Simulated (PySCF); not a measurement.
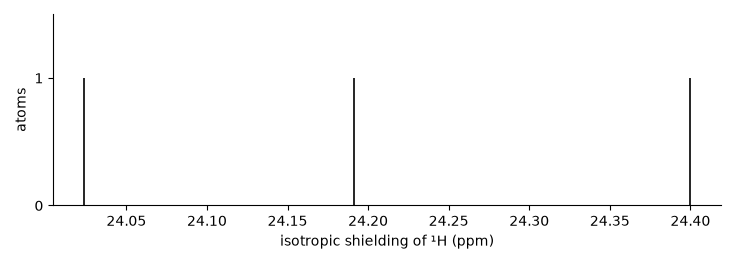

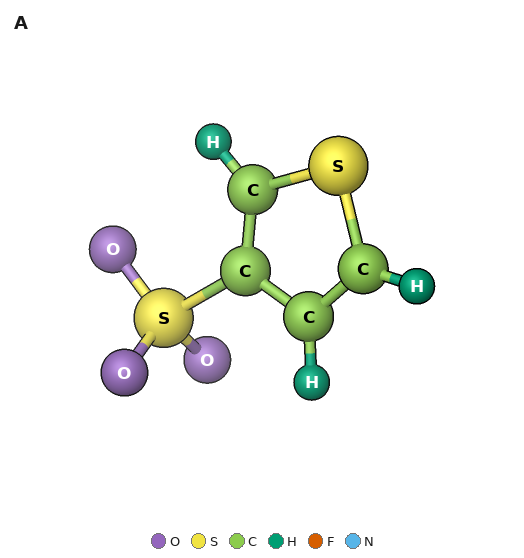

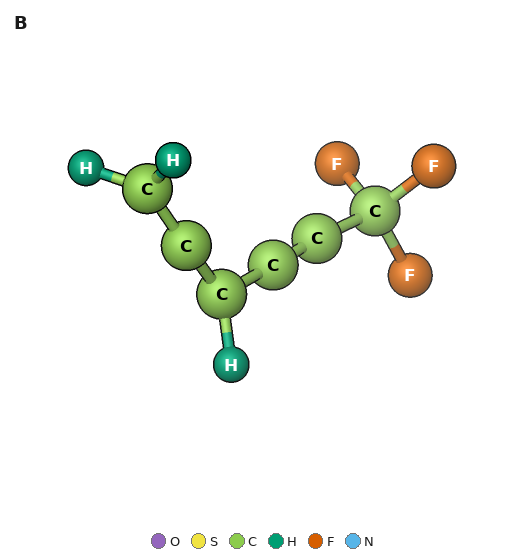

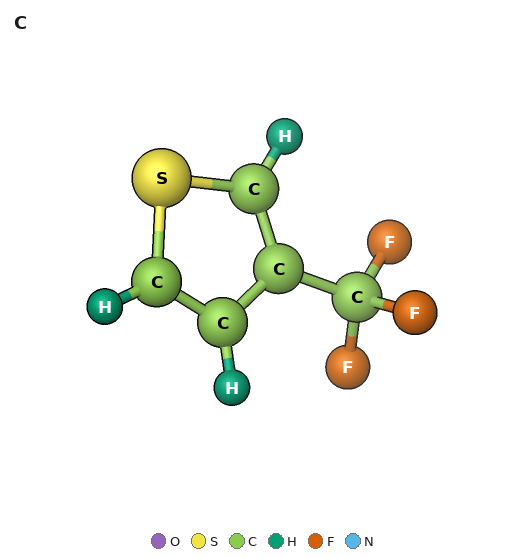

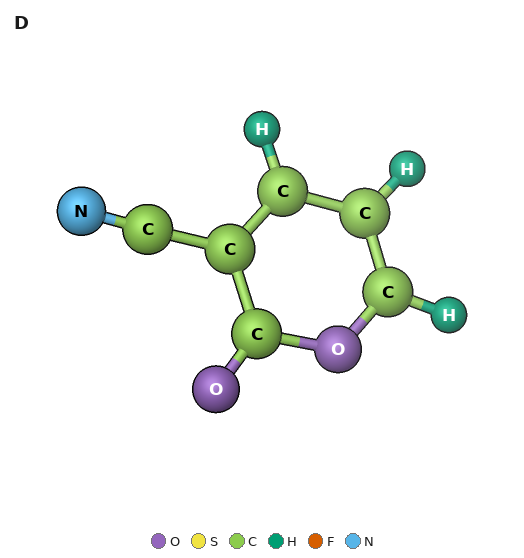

The sticks are computed shieldings of one of the molecules, for one fixed geometry (GFN2-xTB) with near-equal lines merged to their mean. Low shielding means a high chemical shift. Method: GIAO PBE0/pcSseg-1 NMR shielding, non-relativistic, gas phase (PySCF 2.14.0).

Question: Which molecule gives this pattern?

Answer: C, `FC(F)(F)c1ccsc1`. Its 3 H atoms give lines at 24.02, 24.19, 24.40 ppm.

Run times: 4 timed runs behind this (PBE0/pcSseg-1 NMR shielding; inputs of 12 atoms) took 18 to 27 s of wall time each, on one thread (processor not recorded).
